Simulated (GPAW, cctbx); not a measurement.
# What bonds do to a routine refinement of NaF

NaF (space group Fm3̄m, No. 225), with a = 4.663 Å. X-ray intensities were simulated from a density by PBE in GPAW (a 550 eV cutoff and 7 × 7 × 7 k-points), with known thermal motion and noise (60,000 counts for the strongest reflection, and 1.5 % on top), and then refined in cctbx with spherical atoms, as is usual. The goodness of fit tells how far the misfit exceeds the noise, for three ranges of the data; d is the spacing of the reflecting planes.

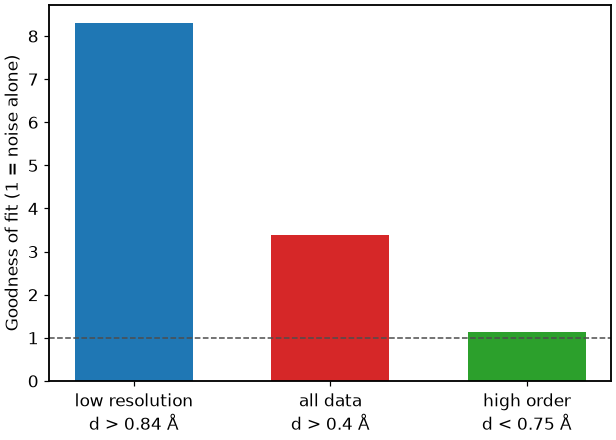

With the low-resolution data alone the goodness of fit is 8.3, with the high-order data 1.1. Electrons moved by bonding scatter mostly to low angles, and spherical atoms can't follow them there. In all three fits the displacement parameters stay within 5 % or three standard uncertainties of the true ones.

```
          data  unique reflections  goodness of fit  R1 (%)
low resolution                  11             8.31    1.42
      all data                  64             3.37    0.86
    high order                  49             1.12    0.56
```

Run times and hardware (NaF), on shared hosts:

| program | run | level | atoms | k-mesh | cutoff | hardware | runs | wall time |
| --- | --- | --- | --- | --- | --- | --- | --- | --- |
| GPAW | SCF and density | PBE | 2 | 7×7×7 | 550 eV | 4 MPI ranks of Arm Neoverse V1 | 1 | 4.5 s |
| cctbx | simulated reflections | – | – | – | – | 1 thread of Arm Neoverse V1 | 1 | 0.25 s |
| cctbx | refinement | – | – | – | – | 1 thread of Arm Neoverse V1 | 3 | 0.32 to 0.38 s each |

Each time is that of one step. Some steps read the files of earlier runs, which need not all be listed here.
